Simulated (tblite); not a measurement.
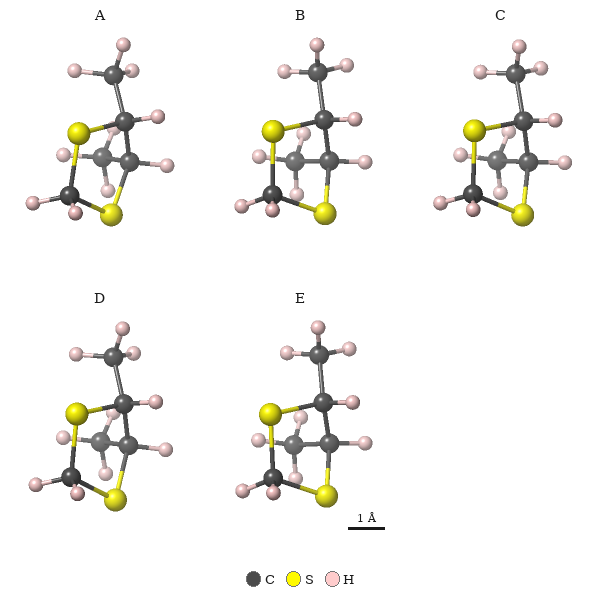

5 geometries from one relaxation of C5H10S2, in shuffled order. The picture is a ball-and-stick view, seen from a free direction.

All numbers below come from GFN2-xTB geometry optimisation, gas phase in tblite. 

**Put them in the order of the run, from the start to the converged end.**

A, D, C, B, E. They are steps 0, 12, 19, 27, 68, at +14.4 kcal/mol, +3.85 kcal/mol, +2.03 kcal/mol, +0.42 kcal/mol relative to the last. After 68 geometry steps the energy has fallen by 14.4 kcal/mol. An H atom moves most after the best rigid fit: 0.60 Å. Largest moves by element: H 0.60 Å, S 0.47 Å, C 0.31 Å. Some distances before and after: C–H 1.126 → 1.087 Å, C–S 1.805 → 1.844 Å, C–C 1.486 → 1.524 Å, C–S 1.791 → 1.827 Å. Bond angles that change, for instance: C–S–C 105.2° → 94.1°, C–S–C 106.4° → 96.8°, S–C–S 102.4° → 109.9°. Groups turn about C–C by about 25°, C–S by about 20°.
